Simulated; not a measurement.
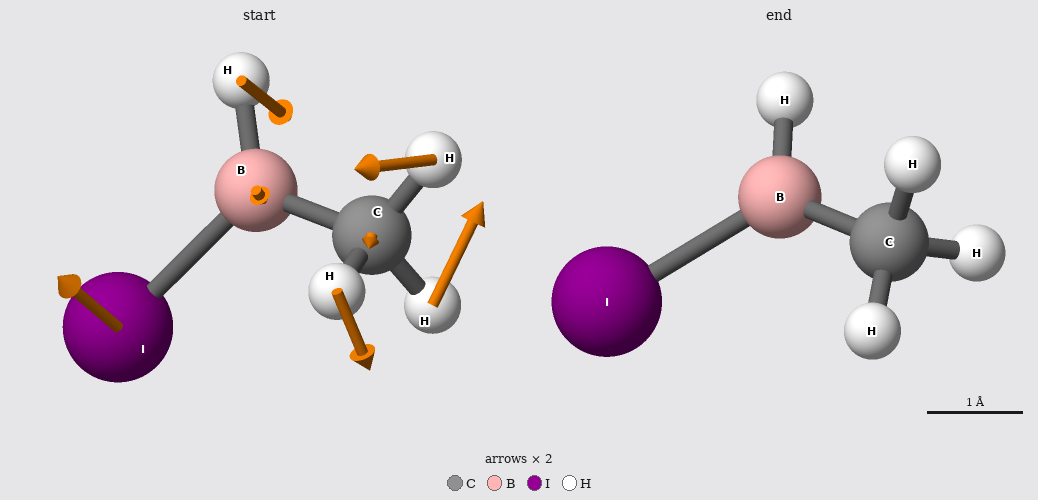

The structure of CH4BI (coarse preliminary run) before (left) and after (right) a relaxation, at one scale. The orange arrows give the displacements, 2 times their true length.

Style: ball-and-stick. Shown at a tilt.

The start comes from a force field.

The calculation used an electronic-structure code, RKS PBE-D4/def2-SVP. (force threshold 0.03 eV/Å; at most 200 steps)

Q: What changed between the two?

A: An H atom moves most after the best rigid fit: 0.62 Å. Largest moves by element: H 0.62 Å, I 0.61 Å, B 0.13 Å, C 0.08 Å. Among the contacts that change: B–I 2.184 → 2.141 Å, C–H 1.082 → 1.114 Å, C–H 1.143 → 1.115 Å, B–H 1.187 → 1.214 Å. Among the angles between lasting bonds that change: B–C–H 107.8° → 116.4°, B–C–H 114.6° → 108.8°, I–B–H 119.1° → 114.3°. Among other motions, groups turn about B–C by about 55°. After 17 accepted moves (21 points after the start) the energy has fallen by 2.66 kcal/mol. The largest force component goes from 1.6 to 0.025 eV/Å. The line search rejected the trial steps at points 5, 8, 15, 17 of the run, counted from 0. The forces were under the threshold at step 4 (counted from 0), but the run went on from there.

Timing: a run of the calculation behind this (7 atoms in its input) took 16 s on 2 threads (processor not recorded). The program was a development build.
